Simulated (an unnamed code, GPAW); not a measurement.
## Ballistic transport through ethane-1,2-diamine between two Cu chains, from relaxation to T(E)

Wanted: T(E) of ethane-1,2-diamine between two Cu chains at a relaxed geometry in two programs, beside the unrelaxed structure.

Method: unnamed-code plane waves; relaxation of the junction with the lead ends held, in the first sound run; inputs show where later runs differ, in GPAW 26.7.0 and the unnamed code.

## (1) The starting structure

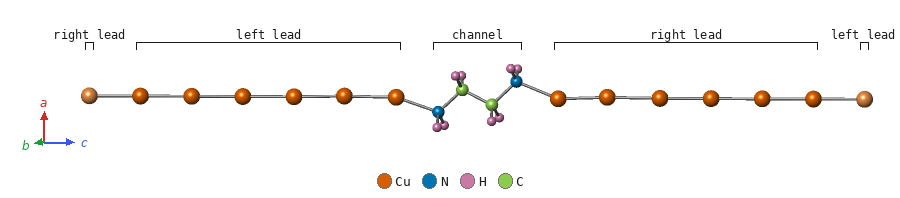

The cell as given, from the side, with the c axis across the page (copper orange, nitrogen blue, hydrogen pink, carbon green). Some periodic images of atoms are drawn too.

The cell holds 24 atoms: 12 Cu, 2 N, 8 H and 2 C. Cell: a = 9.048 Å, b = 9.000 Å, c = 32.554 Å, α = 90.0°, β = 90.0°, γ = 90.0°. Regions: left lead, 6 atoms (6 Cu); channel, 12 atoms (2 N, 8 H and 2 C); right lead, 6 atoms (6 Cu). Vacuum lies along a and b. The structure is stacked along c, and the current runs across the ab planes.

## (2) Relaxing the atoms

Transmission follows bond lengths closely, so the atoms between the held lead ends are relaxed first, from a slightly shaken start that lets symmetry break.

input.yaml reads:

```yaml
crystal:
  lattice:
    - [9.0476031234, 0.0, 0.0]
    - [0.0, 9.0, 0.0]
    - [0.0, 0.0, 32.5539938914]
  atoms:
    - { symbol: Cu, position: [0.5, 0.5, 0.0353259266] }
    - { symbol: Cu, position: [0.5, 0.5, 0.1059777799] }
    - { symbol: Cu, position: [0.5, 0.5, 0.1766296332] }
    - { symbol: Cu, position: [0.5, 0.5, 0.2472814865] }
    - { symbol: Cu, position: [0.5044788016, 0.5011436353, 0.3168615909] }
    - { symbol: Cu, position: [0.4993796617, 0.4988684513, 0.3883753788] }
    - { symbol: "N", position: [0.4283346799, 0.4957366185, 0.4464244126] }
    - { symbol: H, position: [0.3554714982, 0.5897718059, 0.4492956997] }
    - { symbol: H, position: [0.3614130648, 0.4072958484, 0.4501085617] }
    - { symbol: H, position: [0.6078155309, 0.5947746216, 0.4750532855] }
    - { symbol: H, position: [0.6038483864, 0.4034932562, 0.473777861] }
    - { symbol: C, position: [0.5373791508, 0.4940991942, 0.4795556427] }
    - { symbol: C, position: [0.4651157899, 0.5045237294, 0.5208002419] }
    - { symbol: H, position: [0.3864535871, 0.5933927645, 0.524762132] }
    - { symbol: H, position: [0.3999071102, 0.4039542442, 0.5261947133] }
    - { symbol: H, position: [0.6378774358, 0.4078276804, 0.5512147637] }
    - { symbol: H, position: [0.6446662866, 0.5885181519, 0.5512538387] }
    - { symbol: "N", position: [0.5790195558, 0.497091419, 0.5544361991] }
    - { symbol: Cu, position: [0.4955420551, 0.4992142275, 0.6121791645] }
    - { symbol: Cu, position: [0.5039542322, 0.4953609332, 0.6797395335] }
    - { symbol: Cu, position: [0.5, 0.5, 0.7527185135] }
    - { symbol: Cu, position: [0.5, 0.5, 0.8233703668] }
    - { symbol: Cu, position: [0.5, 0.5, 0.8940222201] }
    - { symbol: Cu, position: [0.5, 0.5, 0.9646740734] }
kpoints:
  mp_grid: { grid: [1, 1, 3] }
hamiltonian:
  xc: pbe
scf:
  occupations: { method: fermi_dirac, width: 0.1 }
relax:
  f_tol: 0.03
  max_steps: 80
  constraints: [{ sites: [0, 1, 2, 3, 20, 21, 22, 23] }]
```

Command:

```sh
> dft run input.yaml --threads 4 --pin off --max-ram 8192MiB --backend cpu --events-out ev --progress --plain --runs-dir out
```

Numbers of over 12 decimals in the logs are rounded to 6 here.

The log of the run:

```text
Engine: dft, aarch64-unknown-linux-gnu
Pseudopotentials: kind: paw
Pseudopotential: Cu, paw, valence charge 19, recommended cutoff 420 eV (normal), Cu.paw
Pseudopotential: N, paw, valence charge 5, recommended cutoff 420 eV (normal), N.paw
Pseudopotential: H, paw, valence charge 1, recommended cutoff 420 eV (normal), H.paw
Pseudopotential: C, paw, valence charge 4, recommended cutoff 420 eV (normal), C.paw
Functional definition: PBE
  parameter kappa = 0.804
  parameter beta = 0.066725
  exchange = pbe_x(kappa = kappa, mu = beta*pi^2/3)
  correlation = pbe_c(beta = beta)
Crystal: 24 atoms, lattice volume = 2650.821 Å³
Basis set: ecut = 420 eV, 51741 PW (Γ), exchange–correlation on 128×128×450 points (8 copies of the dense FFT grid, shifted against one another)
Bands: 153, of which v1, the nominal top of the filled ones, is band 127 counted from 1 (126 counted from 0)
Symmetry: 1 space group operations
Space group: P1 (ITA 1), of the structure as read, at distance tolerance 1.4e-4 Å
k-points: 2 of 3 (time reversal used)
Non-local potential: Cu, projectors of the file, l = 0: 3, l = 1: 2, l = 2: 3, l = 3: 1
Non-local potential: N, projectors of the file, l = 0: 2, l = 1: 2, l = 2: 1
Non-local potential: H, projectors of the file, l = 0: 2, l = 1: 1
Non-local potential: C, projectors of the file, l = 0: 2, l = 1: 2, l = 2: 1
PAW form: soft (Blöchl's): semilocal exchange-correlation on the pseudo side does not see the compensation charge
PAW one-centre angular grid: Cu, 590 points (default); XC on 64 Gauss nodes
PAW one-centre angular grid: N, 110 points (default); XC on 64 Gauss nodes
PAW one-centre angular grid: H, 110 points (default); XC on 64 Gauss nodes
PAW one-centre angular grid: C, 110 points (default); XC on 64 Gauss nodes
Initial density: superposition of atomic densities (neutral atoms: chi_scale 0, normalization atom), corrected by the library's trained network
Initial wavefunctions: pseudopotential atomic-orbital guess
Functional: x = pbe(κ = 0.804, μ = 0.219515), c = pbe(β = 0.066725)
SCF iter   1: F=—  HF=-80877.860671 eV  |F-HF|=—  |Δ(HF+E_count)|=         —  Δρ=3.63e-3  dr2=2.91e0  ethr=1.77e-3  ⟨swp⟩=8.5  Hψ=1360  notcnv=0  defer=6
preconditioner: auto → LDOS  [insulator: Δε(μ)=0.343 eV  Ē_g=5.979 eV  σ=0.100 eV  W_gap=0.65  n_scr=294 (ndim 8)  ℏωp=9.1 eV  f_vac=0.790  D(μ)=8.75/eV (n_scr^D=20)  ε∞_Penn≈3.3  β→1.0]
SCF iter   2: F=—  HF=-80877.576928 eV  |F-HF|=—  |Δ(HF+E_count)|=   2.84e-1  Δρ=8.45e-3  dr2=1.60e0  ethr=1.15e-3  ⟨swp⟩=4.0  Hψ=546  notcnv=0  defer=29
SCF iter   3: F=—  HF=-80877.528227 eV  |F-HF|=—  |Δ(HF+E_count)|=   4.87e-2  Δρ=6.45e-3  dr2=7.07e-1  ethr=6.30e-4  ⟨swp⟩=3.0  Hψ=658  notcnv=0  defer=19
SCF iter   4: F=—  HF=-80877.422051 eV  |F-HF|=—  |Δ(HF+E_count)|=   1.06e-1  Δρ=1.33e-3  dr2=5.12e-2  ethr=2.78e-4  ⟨swp⟩=2.0  Hψ=500  notcnv=0  defer=23
SCF iter   5: F=—  HF=-80877.420302 eV  |F-HF|=—  |Δ(HF+E_count)|=   1.75e-3  Δρ=6.02e-4  dr2=8.08e-3  ethr=2.02e-5  ⟨swp⟩=2.0  Hψ=483  notcnv=0  defer=23
SCF iter   6: F=—  HF=-80877.420708 eV  |F-HF|=—  |Δ(HF+E_count)|=   4.07e-4  Δρ=1.91e-4  dr2=1.01e-3  ethr=3.18e-6  ⟨swp⟩=2.0  Hψ=426  notcnv=0  defer=25
SCF iter   7: F=—  HF=-80877.421127 eV  |F-HF|=—  |Δ(HF+E_count)|=   4.18e-4  Δρ=1.12e-4  dr2=4.20e-4  ethr=3.96e-7  ⟨swp⟩=2.0  Hψ=537  notcnv=0  defer=25
SCF iter   8: F=—  HF=-80877.421290 eV  |F-HF|=—  |Δ(HF+E_count)|=   1.63e-4  Δρ=9.78e-5  dr2=2.53e-4  ethr=1.65e-7  ⟨swp⟩=2.0  Hψ=405  notcnv=0  defer=25
SCF iter   9: F=—  HF=-80877.421328 eV  |F-HF|=—  |Δ(HF+E_count)|=   3.82e-5  Δρ=3.78e-5  dr2=4.25e-5  ethr=9.97e-8  ⟨swp⟩=2.0  Hψ=403  notcnv=0  defer=25
SCF iter  10: F=-80877.421378 eV  HF=-80877.421355 eV  |F-HF|=2.32e-5  |Δ(HF+E_count)|=   2.63e-5  Δρ=2.48e-5  dr2=1.66e-5  ethr=8.86e-9  ⟨swp⟩=4.0  Hψ=809  notcnv=0
SCF 1 converged in 10 iterations: F = -80877.421378 eV  dr2 = 1.66e-5
  greatest PAW one-centre occupation: 1.000 electrons in one spin orbital (limit 2), on the Cu atom at site 20 (counted from 0), in its partial waves of l = 0
relax step   1: F+E_penalty+E_count = -80877.42137786 eV  Δ(F+E_penalty+E_count) = +0.000e0 eV  max|allowed force component| = 3.512e0 eV/Å  Δτ_max = 0.0000 Å  (10 SCF iters, dr2 threshold 2.25e-5 eV, accepted)
Initial density: handed on by an earlier stage of this run
Initial wavefunctions: those handed on with the density
iter 1 solved again at ethr=7.37e-5 eV; its pass at ethr=3.10e-3 eV (dr2=1.87e-1 eV) is discarded
SCF iter   1: F=—  HF=-80877.869255 eV  |F-HF|=—  |Δ(HF+E_count)|=         —  Δρ=3.98e-3  dr2=1.84e-1  ethr=7.37e-5  ⟨swp⟩=2.0  Hψ=1027  notcnv=0  defer=19
preconditioner: auto → LDOS  [metal: Δε(μ)=0.267 eV  Ē_g=5.263 eV  σ=0.100 eV  W_gap=0.50  n_scr=294 (ndim 8)  ℏωp=9.0 eV  f_vac=0.794  D(μ)=12.18/eV (n_scr^D=36)  β→1.0]
SCF iter   2: F=—  HF=-80877.863232 eV  |F-HF|=—  |Δ(HF+E_count)|=   6.02e-3  Δρ=2.51e-3  dr2=1.23e-1  ethr=7.26e-5  ⟨swp⟩=3.0  Hψ=568  notcnv=0  defer=19
SCF iter   3: F=—  HF=-80877.852636 eV  |F-HF|=—  |Δ(HF+E_count)|=   1.06e-2  Δρ=2.69e-3  dr2=1.22e-1  ethr=4.83e-5  ⟨swp⟩=3.0  Hψ=576  notcnv=0  defer=19
SCF iter   4: F=—  HF=-80877.834939 eV  |F-HF|=—  |Δ(HF+E_count)|=   1.77e-2  Δρ=9.58e-4  dr2=1.70e-2  ethr=4.82e-5  ⟨swp⟩=2.0  Hψ=444  notcnv=0  defer=19
SCF iter   5: F=—  HF=-80877.832169 eV  |F-HF|=—  |Δ(HF+E_count)|=   2.77e-3  Δρ=2.85e-4  dr2=1.43e-3  ethr=6.70e-6  ⟨swp⟩=2.0  Hψ=356  notcnv=0  defer=19
SCF iter   6: F=—  HF=-80877.832032 eV  |F-HF|=—  |Δ(HF+E_count)|=   1.37e-4  Δρ=7.32e-5  dr2=1.26e-4  ethr=5.62e-7  ⟨swp⟩=2.0  Hψ=517  notcnv=0  defer=19
SCF iter   7: F=-80877.832070 eV  HF=-80877.832048 eV  |F-HF|=2.17e-5  |Δ(HF+E_count)|=   1.60e-5  Δρ=1.87e-5  dr2=9.99e-6  ethr=3.94e-8  ⟨swp⟩=2.0  Hψ=1081  notcnv=0
SCF 2 converged in 7 iterations: F = -80877.832070 eV  dr2 = 9.99e-6
  greatest PAW one-centre occupation: 1.000 electrons in one spin orbital (limit 2), on the Cu atom at site 2 (counted from 0), in its partial waves of l = 0
relax step   2: F+E_penalty+E_count = -80877.83206988 eV  Δ(F+E_penalty+E_count) = -4.107e-1 eV  max|allowed force component| = 1.037e0 eV/Å  Δτ_max = 0.0955 Å  (7 SCF iters, dr2 threshold 1.00e-4 eV, accepted)
SCF iter   1: F=—  HF=-80878.020681 eV  |F-HF|=—  |Δ(HF+E_count)|=         —  Δρ=5.09e-3  dr2=4.70e-1  ethr=1.23e-3  ⟨swp⟩=4.5  Hψ=691  notcnv=0  defer=19
preconditioner: auto → LDOS  [insulator: Δε(μ)=0.274 eV  Ē_g=5.249 eV  σ=0.100 eV  W_gap=0.51  n_scr=294 (ndim 8)  ℏωp=9.0 eV  f_vac=0.794  D(μ)=12.13/eV (n_scr^D=36)  ε∞_Penn≈3.9  β→1.0]
[...]
relax step  12: F+E_penalty+E_count = -80878.20713558 eV  Δ(F+E_penalty+E_count) = -2.461e-3 eV  max|allowed force component| = 6.941e-2 eV/Å  Δτ_max = 0.1397 Å  (9 SCF iters, dr2 threshold 3.18e-6 eV, accepted)
relax step  13: F+E_penalty+E_count = -80878.20948472 eV  Δ(F+E_penalty+E_count) = -2.349e-3 eV  max|allowed force component| = 5.605e-2 eV/Å  Δτ_max = 0.1299 Å  (9 SCF iters, dr2 threshold 3.67e-6 eV, accepted)
relax step  14: F+E_penalty+E_count = -80878.21147753 eV  Δ(F+E_penalty+E_count) = -1.993e-3 eV  max|allowed force component| = 2.997e-2 eV/Å  Δτ_max = 0.1605 Å  (10 SCF iters, dr2 threshold 2.05e-6 eV, accepted)
relax step  15: F+E_penalty+E_count = -80878.21147806 eV  Δ(F+E_penalty+E_count) = -5.350e-7 eV  max|allowed force component| = 2.996e-2 eV/Å  Δτ_max = 0.0000 Å  (4 SCF iters, accepted)
relax step  16: F+E_penalty+E_count = -80878.21270834 eV  Δ(F+E_penalty+E_count) = -1.230e-3 eV  max|allowed force component| = 4.082e-2 eV/Å  Δτ_max = 0.1951 Å  (12 SCF iters, accepted)
relax step  17: F+E_penalty+E_count = -80878.21357408 eV  Δ(F+E_penalty+E_count) = -8.657e-4 eV  max|allowed force component| = 3.915e-2 eV/Å  Δτ_max = 0.0475 Å  (7 SCF iters, dr2 threshold 1.67e-6 eV, accepted)
relax step  18: F+E_penalty+E_count = -80878.21445642 eV  Δ(F+E_penalty+E_count) = -8.823e-4 eV  max|allowed force component| = 2.663e-2 eV/Å  Δτ_max = 0.0569 Å  (8 SCF iters, dr2 threshold 1.41e-6 eV, accepted)
relax step  19: F+E_penalty+E_count = -80878.21445666 eV  Δ(F+E_penalty+E_count) = -2.407e-7 eV  max|allowed force component| = 2.662e-2 eV/Å  Δτ_max = 0.0000 Å  (4 SCF iters, accepted)
relax step  20: F+E_penalty+E_count = -80878.21514627 eV  Δ(F+E_penalty+E_count) = -6.896e-4 eV  max|allowed force component| = 1.455e-2 eV/Å  Δτ_max = 0.1182 Å  (11 SCF iters, accepted)
SCF iter   1: F=—  HF=-80878.227800 eV  |F-HF|=—  |Δ(HF+E_count)|=         —  Δρ=2.14e-3  dr2=5.30e-2  ethr=2.16e-4  ⟨swp⟩=4.0  Hψ=770  notcnv=0  defer=19
preconditioner: auto → LDOS  [insulator: Δε(μ)=0.317 eV  Ē_g=5.230 eV  σ=0.100 eV  W_gap=0.60  n_scr=294 (ndim 8)  ℏωp=9.0 eV  f_vac=0.792  D(μ)=10.17/eV (n_scr^D=28)  ε∞_Penn≈3.9  β→1.0]
SCF iter   2: F=—  HF=-80878.222709 eV  |F-HF|=—  |Δ(HF+E_count)|=   5.09e-3  Δρ=8.54e-4  dr2=2.22e-2  ethr=2.09e-5  ⟨swp⟩=3.0  Hψ=614  notcnv=0  defer=19
SCF iter   3: F=—  HF=-80878.216741 eV  |F-HF|=—  |Δ(HF+E_count)|=   5.97e-3  Δρ=7.02e-4  dr2=8.12e-3  ethr=8.75e-6  ⟨swp⟩=3.0  Hψ=571  notcnv=0  defer=19
SCF iter   4: F=—  HF=-80878.215450 eV  |F-HF|=—  |Δ(HF+E_count)|=   1.29e-3  Δρ=2.99e-4  dr2=1.54e-3  ethr=3.20e-6  ⟨swp⟩=2.0  Hψ=543  notcnv=0  defer=19
SCF iter   5: F=—  HF=-80878.215190 eV  |F-HF|=—  |Δ(HF+E_count)|=   2.60e-4  Δρ=9.61e-5  dr2=1.61e-4  ethr=6.06e-7  ⟨swp⟩=2.0  Hψ=439  notcnv=0  defer=19
SCF iter   6: F=—  HF=-80878.215252 eV  |F-HF|=—  |Δ(HF+E_count)|=   6.19e-5  Δρ=2.87e-5  dr2=1.47e-5  ethr=6.35e-8  ⟨swp⟩=2.0  Hψ=505  notcnv=0  defer=19
SCF iter   7: F=—  HF=-80878.215385 eV  |F-HF|=—  |Δ(HF+E_count)|=   1.34e-4  Δρ=1.35e-5  dr2=3.71e-6  ethr=5.77e-9  ⟨swp⟩=2.0  Hψ=537  notcnv=0  defer=19
SCF iter   8: F=—  HF=-80878.215386 eV  |F-HF|=—  |Δ(HF+E_count)|=   2.36e-7  Δρ=5.78e-6  dr2=9.14e-7  ethr=1.46e-9  ⟨swp⟩=2.0  Hψ=424  notcnv=0  defer=19
SCF iter   9: F=—  HF=-80878.215386 eV  |F-HF|=—  |Δ(HF+E_count)|=   5.47e-8  Δρ=2.49e-6  dr2=2.31e-7  ethr=3.60e-10  ⟨swp⟩=2.0  Hψ=425  notcnv=0  defer=19
SCF iter  10: F=-80878.215386 eV  HF=-80878.215386 eV  |F-HF|=1.44e-8  |Δ(HF+E_count)|=  3.93e-10  Δρ=1.38e-6  dr2=4.90e-8  ethr=3.94e-11  ⟨swp⟩=4.0  Hψ=944  notcnv=0
SCF 21 converged in 10 iterations: F = -80878.215386 eV  dr2 = 4.90e-8
relax step  21: F+E_penalty+E_count = -80878.21538555 eV  Δ(F+E_penalty+E_count) = -2.393e-4 eV  max|allowed force component| = 1.596e-2 eV/Å  Δτ_max = 0.0781 Å  (10 SCF iters, accepted)
SCF converged after 10 iterations
Free energy (F): -80878.215386 eV
Harris-Foulkes:  -80878.215386 eV  (|F-HF|=1.44e-8)
Internal energy: -80877.827306 eV  (E = F + TS)
E sigma→0 (E₀):  -80878.021346 eV
Entropy (-TS):   -0.388080 eV (-16.170 meV/atom)
Fermi energy:    -2.957899 eV
--- Per-component energies (eV) ---
  E_band       = -8768.389821
  E_kinetic    = 4154.856763
  E_local      = -124543.222089  (includes V_loc(G=0)·N_el)
  E_nonlocal   = 4958.234046
  E_hartree    = 57021.250633
  E_xc         = -1319.259530
  E_vxc        = -1690.203105  (∫ρ·V_xc dr)
  E_paw        = -20526.118049  (= ΣΔE_a)
  E_vpaw       = -5690.523224  (= ΣTr[D̂ρ^β])
  E_aug_tail   = -0.007287  (compensation charges beyond the density's cutoff)
  E_ewald      = -623.561793
  E_smearing   = -0.388080  (= −TS)
  E_closure    = 0.000000  (closes the sum)
  Σ components = -80878.215386   (vs F -80878.215386, Δ=0.00e0)
--- Forces (eV/Å), atoms counted from 1 ---
  atom   1  Cu     0.00011064     0.00125825     0.05692572
  atom   2  Cu     0.01296501     0.00063256    -0.08317512
  atom   3  Cu     0.06206366    -0.00143595     0.15715551
  atom   4  Cu    -0.07545147    -0.00388907     0.30564989
  atom   5  Cu    -0.00721439     0.00085723     0.00364240
  atom   6  Cu     0.01200446     0.00158454    -0.00723993
  atom   7  N     -0.00553077     0.00065553     0.01218994
  atom   8  H      0.00048397    -0.00142548    -0.00036383
  atom   9  H     -0.00105498     0.00102267     0.00150308
  atom  10  H     -0.00036459     0.00026576    -0.00148655
  atom  11  H     -0.00041371     0.00070201    -0.00103491
  atom  12  C     -0.00116863    -0.00025830    -0.00522990
  atom  13  C      0.00220600     0.00105694     0.00396925
  atom  14  H     -0.00061888     0.00041677     0.00069505
  atom  15  H     -0.00067706    -0.00119504     0.00150660
  atom  16  H     -0.00214134    -0.00031160     0.00295769
  atom  17  H     -0.00301489    -0.00226523     0.00006169
  atom  18  N      0.00510120     0.00584254    -0.01596306
  atom  19  Cu    -0.00023999    -0.00110340     0.00552646
  atom  20  Cu     0.00084385     0.00060212     0.00014268
  atom  21  Cu     0.07341206     0.02039922    -0.30652279
  atom  22  Cu    -0.05822487    -0.02091256    -0.15699907
  atom  23  Cu    -0.01268745    -0.00357260     0.08298827
  atom  24  Cu    -0.00048773     0.00114786    -0.05686938
  max |Σ_I F_I| component: 9.99e-5 eV/Å
--- Relaxed structure (21 steps of the walk, 21 accepted, 0 SCFs on fresh bases) ---
  F+E_penalty+E_count = -80878.21538555 eV   max|allowed force component| = 1.596e-2 eV/Å
  atoms:
    - { symbol: Cu, position: [0.5, 0.500000, 0.035326] }
    - { symbol: Cu, position: [0.5, 0.500000, 0.105978] }
    - { symbol: Cu, position: [0.5, 0.500000, 0.176630] }
    - { symbol: Cu, position: [0.5, 0.500000, 0.247281] }
    - { symbol: Cu, position: [0.601833, 0.497625, 0.315260] }
    - { symbol: Cu, position: [0.521723, 0.491191, 0.382759] }
    - { symbol: N, position: [0.447222, 0.479312, 0.442397] }
    - { symbol: H, position: [0.364316, 0.557016, 0.443292] }
    - { symbol: H, position: [0.395299, 0.378027, 0.443303] }
    - { symbol: H, position: [0.597319, 0.605190, 0.477204] }
    - { symbol: H, position: [0.630852, 0.411887, 0.477181] }
    - { symbol: C, position: [0.543210, 0.496113, 0.479328] }
    - { symbol: C, position: [0.460562, 0.481545, 0.520609] }
    - { symbol: H, position: [0.372887, 0.565730, 0.522749] }
    - { symbol: H, position: [0.406492, 0.372450, 0.522727] }
    - { symbol: H, position: [0.639511, 0.420799, 0.556638] }
    - { symbol: H, position: [0.608262, 0.599708, 0.556693] }
    - { symbol: N, position: [0.556462, 0.498342, 0.557557] }
    - { symbol: Cu, position: [0.481641, 0.484681, 0.617140] }
    - { symbol: Cu, position: [0.404360, 0.465526, 0.684692] }
    - { symbol: Cu, position: [0.5, 0.500000, 0.752719] }
    - { symbol: Cu, position: [0.5, 0.500000, 0.823370] }
    - { symbol: Cu, position: [0.5, 0.500000, 0.894022] }
    - { symbol: Cu, position: [0.5, 0.500000, 0.964674] }
```

The job ended after 7.6 min (4 threads of Arm Neoverse V1, shared host; peak memory 3.5 GiB).

Step by step:

```
step  energy less that of the first step (eV)  largest force component (eV/Å)
   1                                   0.0000                          3.5122
   2                                  -0.4107                          1.0374
   3                                  -0.5197                          0.4782
   4                                  -0.6277                          0.2137
   5                                  -0.6923                          0.2641
   6                                  -0.7429                          0.1218
   7                                  -0.7628                          0.0975
   8                                  -0.7709                          0.0568
   9                                  -0.7753                          0.0845
  10                                  -0.7796                          0.0739
  11                                  -0.7833                          0.0646
  12                                  -0.7858                          0.0694
  13                                  -0.7881                          0.0561
  14                                  -0.7901                          0.0300
  15                                  -0.7901                          0.0300
  16                                  -0.7913                          0.0408
  17                                  -0.7922                          0.0392
  18                                  -0.7931                          0.0266
  19                                  -0.7931                          0.0266
  20                                  -0.7938                          0.0145
  21                                  -0.7940                          0.0160
```

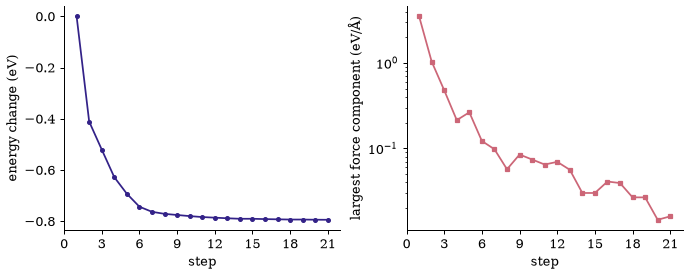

Energy and largest force along the relaxation.

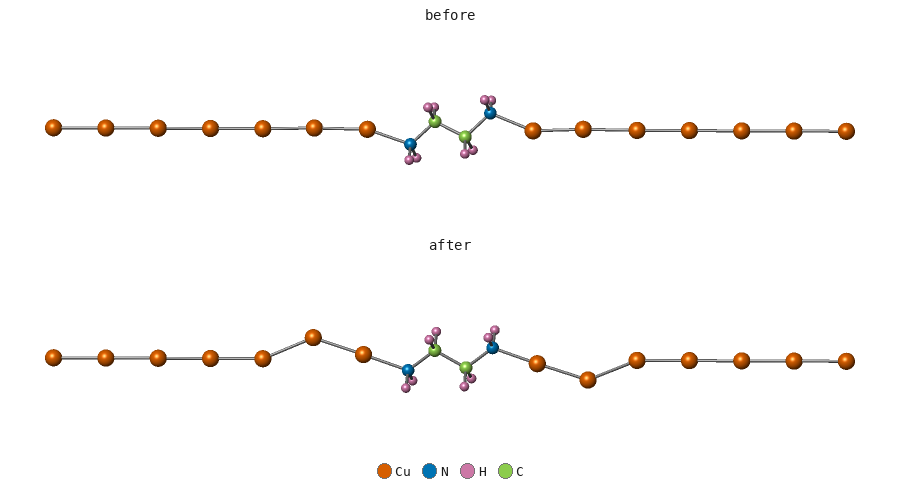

The structure before and after the relaxation, drawn at the same scale.

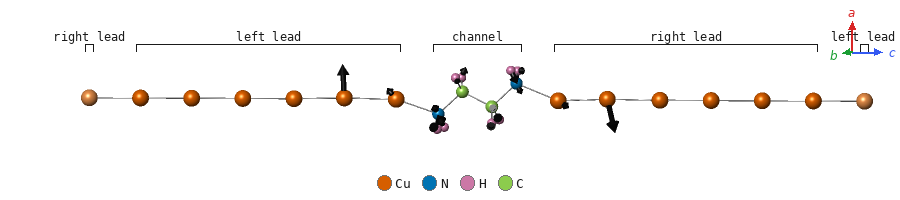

Displacements in the relaxation, exaggerated; the longest in the cell stands for 0.95 Å. Some periodic images of atoms are drawn too.

The atoms that moved most (Å):

```
atom      dx      dy      dz  length
Cu20  -0.901  -0.269   0.161   0.954
 Cu5   0.881  -0.032  -0.052   0.883
  H9   0.307  -0.263  -0.222   0.461
 H17  -0.329   0.101   0.177   0.387
  H8   0.080  -0.295  -0.195   0.363
 H15   0.060  -0.284  -0.113   0.311
 H14  -0.123  -0.249  -0.066   0.285
 Cu6   0.202  -0.069  -0.183   0.281
```

The relaxed structure:

```cif
data_structure
_symmetry_space_group_name_H-M 'P 1'
_symmetry_Int_Tables_number 1
_cell_length_a 9.0476
_cell_length_b 9.0000
_cell_length_c 32.5540
_cell_angle_alpha 90.000
_cell_angle_beta 90.000
_cell_angle_gamma 90.000
_cell_volume 2650.82
loop_
_atom_site_label
_atom_site_type_symbol
_atom_site_fract_x
_atom_site_fract_y
_atom_site_fract_z
_atom_site_occupancy
Cu1 Cu 0.50000 0.50000 0.03533 1
Cu2 Cu 0.50000 0.50000 0.10598 1
Cu3 Cu 0.50000 0.50000 0.17663 1
Cu4 Cu 0.50000 0.50000 0.24728 1
Cu5 Cu 0.60183 0.49763 0.31526 1
Cu6 Cu 0.52172 0.49119 0.38276 1
N7 N 0.44722 0.47931 0.44240 1
H8 H 0.36432 0.55702 0.44329 1
H9 H 0.39530 0.37803 0.44330 1
H10 H 0.59732 0.60519 0.47720 1
H11 H 0.63085 0.41189 0.47718 1
C12 C 0.54321 0.49611 0.47933 1
C13 C 0.46056 0.48154 0.52061 1
H14 H 0.37289 0.56573 0.52275 1
H15 H 0.40649 0.37245 0.52273 1
H16 H 0.63951 0.42080 0.55664 1
H17 H 0.60826 0.59971 0.55669 1
N18 N 0.55646 0.49834 0.55756 1
Cu19 Cu 0.48164 0.48468 0.61714 1
Cu20 Cu 0.40436 0.46553 0.68469 1
Cu21 Cu 0.50000 0.50000 0.75272 1
Cu22 Cu 0.50000 0.50000 0.82337 1
Cu23 Cu 0.50000 0.50000 0.89402 1
Cu24 Cu 0.50000 0.50000 0.96467 1
```

Numbers from this step:

| Quantity | Value |
| --- | --- |
| free energy | -80878.2154 eV |
| smearing term TS | 0.3881 eV |
| symmetry operations | 1 |

The relaxation lowered the energy of the cell by 0.794 eV.

(Part 1 of 4 ends here.)

[Logs are printed without paths, hosts, clocks, repeated set-up lines and the standing remarks that a program may print on its own settings, such as how far it seeks lower states.]

[Hosts, paths, dates, database ids (printed as entryN), source tags and the programs' standing remarks are cut or masked in the printed files.]
